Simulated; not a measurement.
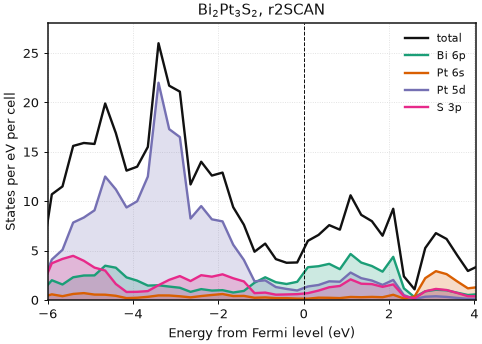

Write a caption that states what the plot shows.

Density of states of Bi2Pt3S2, space group P1, 14 atoms in the cell, a structure borrowed from another compound, cell charge −2 e. Level of theory: DFT with r2SCAN, PAW plane waves, no spin polarisation, 3×3×3 k mesh. Energies are counted from the Fermi level. The partial curves are projected on Löwdin-orthogonalised atomic shells.

It is a metal. The density of states at the Fermi level is about 4.9 per eV and cell (mean within 0.25 eV), or 0.35 per atom. By projected weight, the states within 0.3 eV of the Fermi level are Bi 6p (55 %), Pt 5d (25 %) and S 3p (15 %). The tallest peak in the window is at −3.4 eV; by projected weight it is Pt 5d (85 %).

The structure was built from a prototype or by substitution, so it need not be a known phase. The atoms aren't at rest in this cell (largest force 2.2 eV/Å), so the relaxed material can differ. The cell carries a charge of -2 e on a uniform background. Spin-orbit coupling is left out, which matters for Bi and Pt.

Timing: the run behind this (14 atoms in its input) took 5.1 min of wall time on one thread (processor not recorded). The program was a development build.
